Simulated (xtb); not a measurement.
**Geometry relaxation, with input and output: BSiH₃O₂ (part 2 of 3)**

The same run, continued: BSiH₃O₂; GFN2-xTB (xtb 6.7.1). 

Geometry of the input (Å):
```
B  -1.0605  -0.0134  -0.3945
O  -0.8156  0.1653  0.9267
Si 0.8570  0.0116  0.3035
O  0.1126  -0.1181  -1.0996
H  -2.1369  -0.0428  -0.8666
H  1.3672  -1.3167  0.7869
H  1.5911  1.1836  0.3823
```

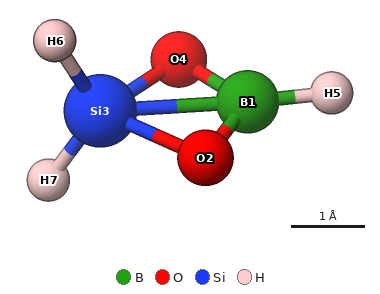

Figure 1. The structure as given in the input (ball-and-stick view, seen at a tilt; atoms are numbered from 1 in the order of the input).

Output, continued
```
 iter      E             dE          RMSdq      gap      omega  full diag
   1    -12.8384111 -0.128384E+02  0.330E-01    5.80       0.0  T
   2    -12.8384143 -0.316898E-05  0.218E-01    5.80       1.0  T
   3    -12.8384158 -0.149354E-05  0.416E-02    5.80       1.0  T
   4    -12.8384159 -0.707591E-07  0.272E-02    5.80       1.4  T
   5    -12.8384159  0.841303E-08  0.573E-03    5.80       6.6  T
   6    -12.8384159 -0.454535E-07  0.244E-03    5.80      15.5  T
   7    -12.8384159 -0.223215E-08  0.412E-04    5.80      91.8  T
   8    -12.8384159 -0.227523E-09  0.197E-04    5.80     191.6  T
     SCC iter.                  ...        0 min,  0.006 sec
     gradient                   ...        0 min,  0.002 sec
 * total energy  :   -12.7640021 Eh     change       -0.1749202E-03 Eh
   gradient norm :     0.0098108 Eh/α   predicted    -0.1345615E-03 ( -23.07%)
   displ. norm   :     0.0343186 α      lambda       -0.1975434E-03
   maximum displ.:     0.0128008 α      in ANC's #12, #8, #4, ...

........................................................................
.............................. CYCLE    6 ..............................
........................................................................

 iter      E             dE          RMSdq      gap      omega  full diag
   1    -12.8392568 -0.128393E+02  0.306E-01    5.83       0.0  T
   2    -12.8392589 -0.208746E-05  0.219E-01    5.83       1.0  T
   3    -12.8392600 -0.103160E-05  0.275E-02    5.83       1.4  T
   4    -12.8392606 -0.608541E-06  0.172E-02    5.82       2.2  T
   5    -12.8392609 -0.311527E-06  0.434E-03    5.82       8.7  T
   6    -12.8392609 -0.568602E-08  0.129E-03    5.82      29.2  T
   7    -12.8392609 -0.125619E-08  0.454E-04    5.82      83.3  T
   8    -12.8392609 -0.267391E-09  0.243E-04    5.82     155.4  T
     SCC iter.                  ...        0 min,  0.003 sec
     gradient                   ...        0 min,  0.002 sec
 * total energy  :   -12.7641316 Eh     change       -0.1295466E-03 Eh
   gradient norm :     0.0079163 Eh/α   predicted    -0.9888790E-04 ( -23.67%)
   displ. norm   :     0.0272719 α      lambda       -0.9505307E-04
   maximum displ.:     0.0129076 α      in ANC's #4, #1, #8, ...

........................................................................
.............................. CYCLE    7 ..............................
........................................................................

 iter      E             dE          RMSdq      gap      omega  full diag
   1    -12.8397261 -0.128397E+02  0.201E-01    5.84       0.0  T
   2    -12.8397291 -0.300802E-05  0.157E-01    5.84       1.0  T
   3    -12.8397293 -0.277600E-06  0.194E-02    5.84       1.9  T
   4    -12.8397298 -0.492814E-06  0.114E-02    5.83       3.3  T
   5    -12.8397301 -0.223861E-06  0.727E-03    5.84       5.2  T
   6    -12.8397301 -0.215245E-07  0.128E-03    5.84      29.5  T
   7    -12.8397301 -0.280526E-09  0.464E-04    5.84      81.5  T
   8    -12.8397301 -0.378515E-09  0.200E-04    5.84     188.8  T
     SCC iter.                  ...        0 min,  0.002 sec
     gradient                   ...        0 min,  0.002 sec
 * total energy  :   -12.7641937 Eh     change       -0.6208463E-04 Eh
   gradient norm :     0.0047208 Eh/α   predicted    -0.4756230E-04 ( -23.39%)
   displ. norm   :     0.0156678 α      lambda       -0.3414451E-04
   maximum displ.:     0.0105619 α      in ANC's #1, #14, #4, ...

........................................................................
.............................. CYCLE    8 ..............................
........................................................................

 iter      E             dE          RMSdq      gap      omega  full diag
   1    -12.8396924 -0.128397E+02  0.120E-01    5.83       0.0  T
   2    -12.8396939 -0.143303E-05  0.958E-02    5.83       1.0  T
   3    -12.8396941 -0.272658E-06  0.117E-02    5.83       3.2  T
   4    -12.8396942 -0.276801E-07  0.699E-03    5.83       5.4  T
   5    -12.8396942  0.280787E-08  0.341E-03    5.83      11.1  T
   6    -12.8396942 -0.169678E-07  0.864E-04    5.83      43.7  T
   7    -12.8396942 -0.171648E-09  0.139E-04    5.83     271.6  T
     SCC iter.                  ...        0 min,  0.002 sec
     gradient                   ...        0 min,  0.002 sec
 * total energy  :   -12.7642155 Eh     change       -0.2177513E-04 Eh
   gradient norm :     0.0020524 Eh/α   predicted    -0.1707546E-04 ( -21.58%)
   displ. norm   :     0.0064035 α      lambda       -0.8283681E-05
   maximum displ.:     0.0035044 α      in ANC's #3, #8, #14, ...

........................................................................
.............................. CYCLE    9 ..............................
........................................................................

 iter      E             dE          RMSdq      gap      omega  full diag
   1    -12.8394629 -0.128395E+02  0.456E-02    5.83       0.0  T
   2    -12.8394631 -0.248283E-06  0.365E-02    5.83       1.0  T
   3    -12.8394631 -0.123880E-07  0.695E-03    5.83       5.4  T
   4    -12.8394632 -0.147753E-07  0.237E-03    5.83      16.0  T
   5    -12.8394632 -0.100567E-07  0.186E-03    5.83      20.3  T
   6    -12.8394632 -0.199824E-08  0.427E-04    5.83      88.6  T
   7    -12.8394632 -0.217089E-10  0.103E-04    5.83     368.7  T
     SCC iter.                  ...        0 min,  0.003 sec
     gradient                   ...        0 min,  0.003 sec
 * total energy  :   -12.7642206 Eh     change       -0.5068168E-05 Eh
   gradient norm :     0.0007747 Eh/α   predicted    -0.4143492E-05 ( -18.24%)
   displ. norm   :     0.0072162 α      lambda       -0.1265580E-05
   maximum displ.:     0.0055391 α      in ANC's #1, #3, #8, ...

........................................................................
.............................. CYCLE   10 ..............................
........................................................................

 iter      E             dE          RMSdq      gap      omega  full diag
   1    -12.8392934 -0.128393E+02  0.245E-02    5.82       0.0  T
   2    -12.8392934 -0.373371E-07  0.169E-02    5.83       2.2  T
   3    -12.8392934  0.135947E-07  0.473E-03    5.83       8.0  T
   4    -12.8392934 -0.175952E-07  0.155E-03    5.83      24.3  T
   5    -12.8392934 -0.325979E-08  0.145E-03    5.83      26.0  T
   6    -12.8392935 -0.175096E-08  0.288E-04    5.83     131.5  T
   7    -12.8392935 -0.426663E-10  0.102E-04    5.83     371.8  T
     SCC iter.                  ...        0 min,  0.003 sec
     gradient                   ...        0 min,  0.003 sec
 * total energy  :   -12.7642214 Eh     change       -0.8012620E-06 Eh
   gradient norm :     0.0003024 Eh/α   predicted    -0.6322605E-06 ( -21.09%)
   displ. norm   :     0.0013627 α      lambda       -0.1492966E-06
   maximum displ.:     0.0009348 α      in ANC's #1, #8, #11, ...

   *** GEOMETRY OPTIMIZATION CONVERGED AFTER 10 ITERATIONS ***

------------------------------------------------------------------------
 total energy gain   :        -0.0112103 Eh       -7.0345 kcal/mol
 total RMSD          :         0.1379164 a0        0.0730 Å
 total power (kW/mol):        -2.9432530 (step) -316.9201 (real)
------------------------------------------------------------------------

 ANCopt (total)                0 d,  0 h,  0 min,  0.093 sec
 optimizer setup                ...        0 min,  0.000 sec (  0.141%)
 model hessian                  ...        0 min,  0.000 sec (  0.396%)
 ANC generation                 ...        0 min,  0.000 sec (  0.183%)
 coordinate transformation      ...        0 min,  0.000 sec (  0.136%)
 single point calculation       ...        0 min,  0.087 sec ( 93.340%)
 optimization log               ...        0 min,  0.001 sec (  1.091%)
 hessian update                 ...        0 min,  0.000 sec (  0.106%)
 rational function              ...        0 min,  0.004 sec (  3.878%)

================
 final structure:
================
7
 xtb: 6.7.1
B           -1.10982458790632       -0.00666062555632       -0.43612766421877
O           -0.73296660859727        0.15737492082145        0.88392572573082
Si           0.85133193394400       -0.02800267976252        0.35287950329010
O            0.07287735046180       -0.18733419498926       -1.12881424503808
H           -2.18516624342851        0.00439138417550       -0.86856711948076
H            1.42341363472416       -1.28046418595291        0.79622143403483
H            1.59516452080213        1.21026538126405        0.43920236568187

 Bond Distances (Angstroems)
 ---------------------------
B1-O2=1.3826         B1-Si3=2.1140        B1-O4=1.3825         B1-H5=1.1591         O2-B1=1.3826         O2-Si3=1.6812
Si3-B1=2.1140        Si3-O2=1.6812        Si3-O4=1.6813        Si3-H6=1.4465        Si3-H7=1.4471        O4-B1=1.3825
O4-Si3=1.6813        H5-B1=1.1591         H6-Si3=1.4465        H7-Si3=1.4471
 B  H  Rav=1.1591 sigma=0.0000  Rmin=1.1591  Rmax=1.1591     1
 O  B  Rav=1.3825 sigma=0.0000  Rmin=1.3825  Rmax=1.3826     2
 Si H  Rav=1.4468 sigma=0.0003  Rmin=1.4465  Rmax=1.4471     2
 Si B  Rav=2.1140 sigma=0.0000  Rmin=2.1140  Rmax=2.1140     1
 Si O  Rav=1.6812 sigma=0.0001  Rmin=1.6812  Rmax=1.6813     2

 selected bond angles (degree)
 --------------------
Si3-B1-O2= 52.55               O4-B1-O2=105.11                O4-B1-Si3= 52.56               H5-B1-O2=127.44
H5-B1-Si3=179.97               H5-B1-O4=127.44                Si3-O2-B1= 86.69               O2-Si3-B1= 40.76
O4-Si3-B1= 40.76               O4-Si3-O2= 81.52               H6-Si3-B1=119.34               H6-Si3-O2=111.80
H6-Si3-O4=111.79               H7-Si3-B1=119.37               H7-Si3-O2=111.79               H7-Si3-O4=111.82
H7-Si3-H6=121.29               Si3-O4-B1= 86.68

 selected dihedral angles (degree)
 ---------------------------------
Si3-O2-B1-O4=  0.00           Si3-O2-B1-H5=179.96           O2-Si3-B1-O4=179.98           O2-Si3-B1-H5=276.07
O4-Si3-B1-O2=180.02           O4-Si3-B1-H5= 96.09           H6-Si3-B1-O2= 90.02           H6-Si3-B1-O4=270.00
H6-Si3-B1-H5=  6.09           H7-Si3-B1-O2=270.03           H7-Si3-B1-O4= 90.01           H7-Si3-B1-H5=186.10
O4-Si3-O2-B1=  0.00           H6-Si3-O2-B1=249.86           H7-Si3-O2-B1=110.20           Si3-O4-B1-O2=  0.00
Si3-O4-B1-H5=180.04           B1-O4-Si3-O2=  0.00           B1-O4-Si3-H6=110.15           B1-O4-Si3-H7=249.83
           -------------------------------------------------
          |                Final Singlepoint                |
           -------------------------------------------------

          ...................................................
          :                      SETUP                      :
          :.................................................:
          :  # basis functions                  25          :
          :  # atomic orbitals                  24          :
          :  # shells                           12          :
          :  # electrons                        22          :
          :  max. iterations                   250          :
          :  Hamiltonian                  GFN2-xTB          :
          :  restarted?                      false          :
          :  GBSA solvation                  false          :
          :  PC potential                    false          :
          :  electronic temp.          300.0000000     K    :
          :  accuracy                    1.0000000          :
          :  -> integral cutoff          0.2500000E+02      :
          :  -> integral neglect         0.1000000E-07      :
          :  -> SCF convergence          0.1000000E-05 Eh   :
          :  -> wf. convergence          0.1000000E-03 e    :
          :  Broyden damping             0.4000000          :
          :  net charge                          0          :
          :  unpaired electrons                  0          :
          ...................................................

 iter      E             dE          RMSdq      gap      omega  full diag
   1    -12.8392935 -0.128393E+02  0.434E-05    5.83       0.0  T
   2    -12.8392935 -0.733635E-12  0.203E-05    5.83    1860.1  T
   3    -12.8392935  0.532907E-13  0.197E-05    5.83    1914.8  T

   *** convergence criteria satisfied after 3 iterations ***

         #    Occupation            Energy/Eh            Energy/eV
      -------------------------------------------------------------
         1        2.0000           -0.7999775             -21.7685
       ...           ...                  ...                  ...
         5        2.0000           -0.5362493             -14.5921
         6        2.0000           -0.5207517             -14.1704
         7        2.0000           -0.5092699             -13.8579
         8        2.0000           -0.4589570             -12.4889
         9        2.0000           -0.4520934             -12.3021
        10        2.0000           -0.4466462             -12.1539
        11        2.0000           -0.4378560             -11.9147 (HOMO)
        12                         -0.2237625              -6.0889 (LUMO)
        13                         -0.2048136              -5.5733
        14                         -0.1933933              -5.2625
        15                         -0.0859725              -2.3394
        16                         -0.0636006              -1.7307
       ...                                ...                  ...
        24                          0.7564637              20.5844
      -------------------------------------------------------------
                  HL-Gap            0.2140934 Eh            5.8258 eV
             Fermi-level           -0.3308092 Eh           -9.0018 eV

 SCC (total)                   0 d,  0 h,  0 min,  0.006 sec
 SCC setup                      ...        0 min,  0.000 sec (  1.725%)
 Dispersion                     ...        0 min,  0.000 sec (  0.653%)
 classical contributions        ...        0 min,  0.000 sec (  0.198%)
 integral evaluation            ...        0 min,  0.001 sec ( 24.170%)
 iterations                     ...        0 min,  0.001 sec ( 25.817%)
 molecular gradient             ...        0 min,  0.002 sec ( 43.153%)
 printout                       ...        0 min,  0.000 sec (  3.774%)

         :::::::::::::::::::::::::::::::::::::::::::::::::::::
         ::                     SUMMARY                     ::
         :::::::::::::::::::::::::::::::::::::::::::::::::::::
         :: total energy             -12.764221358509 Eh    ::
         :: gradient norm              0.000302513581 Eh/a0 ::
         :: HOMO-LUMO gap              5.825779018137 eV    ::
         ::.................................................::
         :: SCC energy               -12.839293157306 Eh    ::
         :: -> isotropic ES            0.097314683775 Eh    ::
         :: -> anisotropic ES         -0.002737911989 Eh    ::
         :: -> anisotropic XC         -0.004455013504 Eh    ::
         :: -> dispersion             -0.003284183578 Eh    ::
         :: repulsion energy           0.075071798796 Eh    ::
         :: add. restraining           0.000000000000 Eh    ::
         :: total charge              -0.000000000000 e     ::
         :::::::::::::::::::::::::::::::::::::::::::::::::::::

           -------------------------------------------------
          |                Numerical Hessian                |
           -------------------------------------------------
step length          :   0.00500
SCC accuracy         :   0.30000
Hessian scale factor :   1.00000
frozen atoms in %    :   0.00000    0
RMS gradient         :   0.00030
estimated CPU  time      0.00 min

writing file <hessian>.
```

Timing: the xtb run behind this (7 atoms in its input) took 0.55 s on one thread of Intel Xeon at 2.5 GHz (Skylake/Cascade Lake). Launch command: `xtb start.xyz --ohess normal -I xcontrol > start.out 2> xtb.err`. The host was shared, so the time is rough.
